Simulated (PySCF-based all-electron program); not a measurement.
```xyz
9
charge 0, multiplicity 1
Co    0.0000    0.0000    0.0000
N     0.0000    0.0000    1.6550
O     0.0000    0.0000    2.8160
C     1.6088    0.0000   -0.7916
C    -0.8044    1.3933   -0.7916
C    -0.8044   -1.3933   -0.7916
O     2.6424    0.0000   -1.3002
O    -1.3212    2.2884   -1.3002
O    -1.3212   -2.2884   -1.3002
```

Geometry: a fixed input geometry, not necessarily a minimum.

Work out the structure from the coordinates.

The molecule is C3CoNO4. Coordination: 1 Co tetrahedral; 1 N linear; 3 C linear.

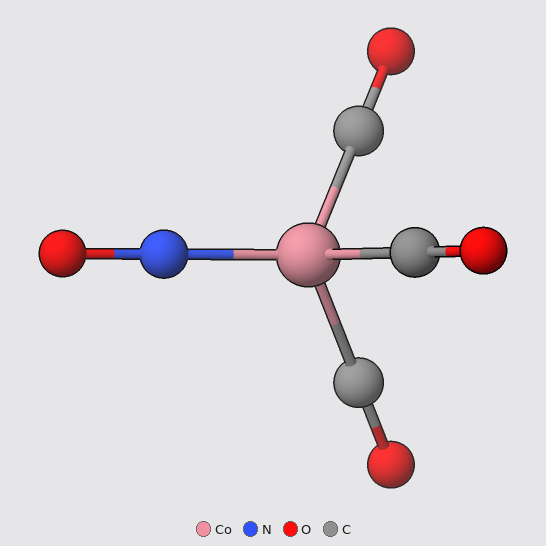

The picture comes from a calculation with PySCF-based all-electron program.
